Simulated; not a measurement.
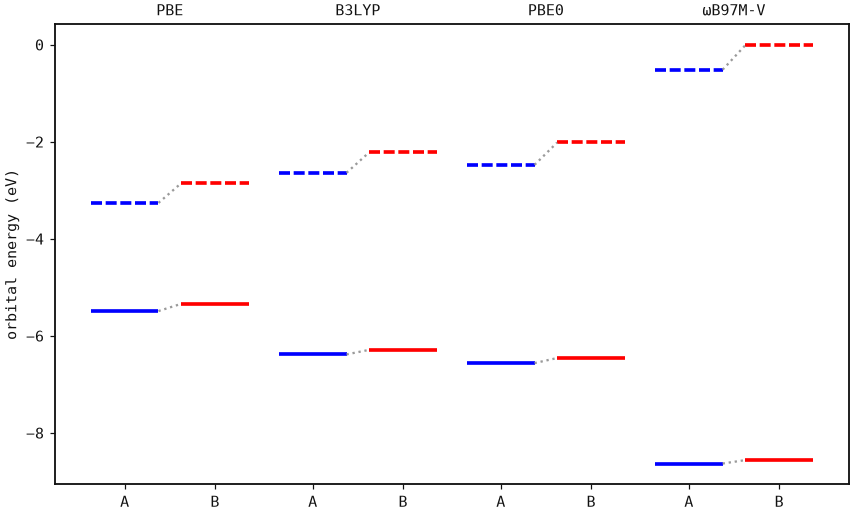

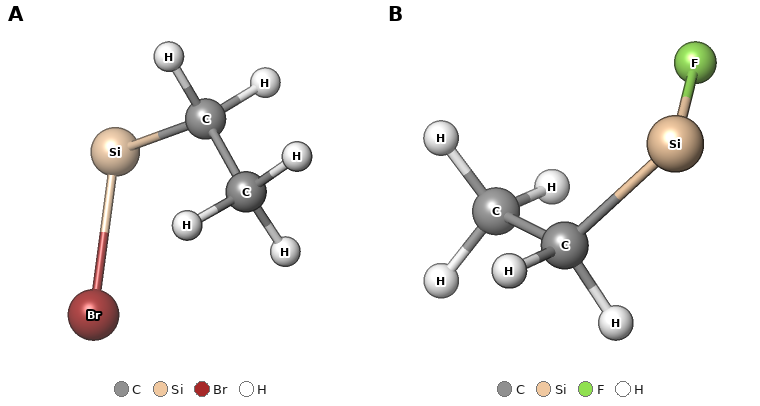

One change: A, C₂H₅BrSi (SMILES CC[Si]Br), becomes B, C₂H₅FSi (SMILES CC[Si]F). Br on Si is replaced by F. HOMO (solid) and LUMO (dashed) computed in def2-TZVPP at PBE0-D4/def2-TZVP geometries, both minima by their frequencies, gas phase.

**What does the change do to HOMO and LUMO?**

PBE: the HOMO rises by 0.15 eV, the LUMO rises by 0.40 eV, and the separation goes from 2.23 to 2.48 eV. B3LYP: the HOMO rises by 0.09 eV, the LUMO rises by 0.42 eV, and the separation goes from 3.74 to 4.07 eV. PBE0: the HOMO rises by 0.10 eV, the LUMO rises by 0.46 eV, and the separation goes from 4.09 to 4.44 eV. ωB97M-V: the HOMO rises by 0.07 eV, the LUMO rises by 0.50 eV, and the separation goes from 8.12 to 8.55 eV.

**Do the functionals agree on the effect?**

They agree on the direction for both levels; the HOMO shift lies between 0.07 and 0.15 eV and the LUMO shift between 0.40 and 0.50 eV, while the separations themselves differ by up to 6.1 eV between functionals.

Known limits of this run: one conformer of each flexible molecule.
